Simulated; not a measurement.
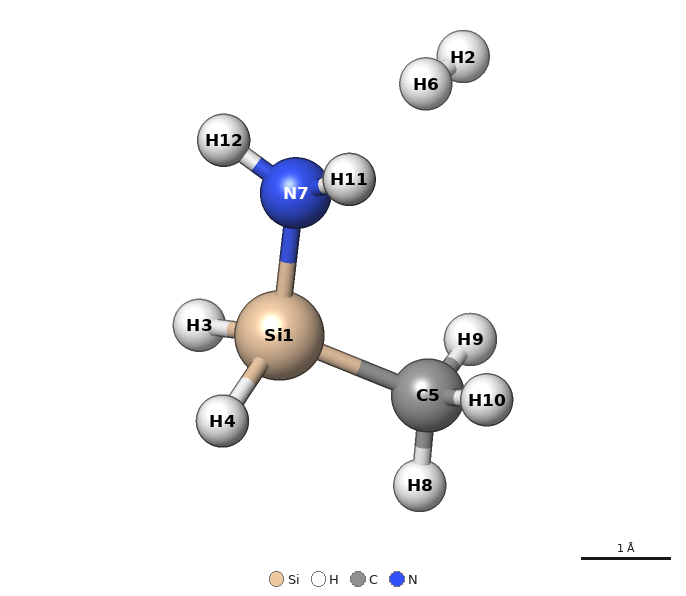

Numbered structure. Computed geometry: PBE0-D4/def2-TZVP optimisation.

Question: What is the geometry at C5?

Answer: C5 has 4 neighbours (Si1 at 1.86, H8 at 1.09, H9 at 1.09, H10 at 1.09 Å); the arrangement is tetrahedral.

Question: Describe the coordination of atom 1.

Answer: Si1 has 4 neighbours (H3 at 1.49, H4 at 1.50, C5 at 1.86, N7 at 1.73 Å); the arrangement is tetrahedral.

Time and hardware: the PBE0-D4/def2-TZVP run behind this (12 atoms in its input) needed 40 s of wall time on 4 threads of Arm Neoverse V1. The host was shared, so the time is rough. The program was a development build.
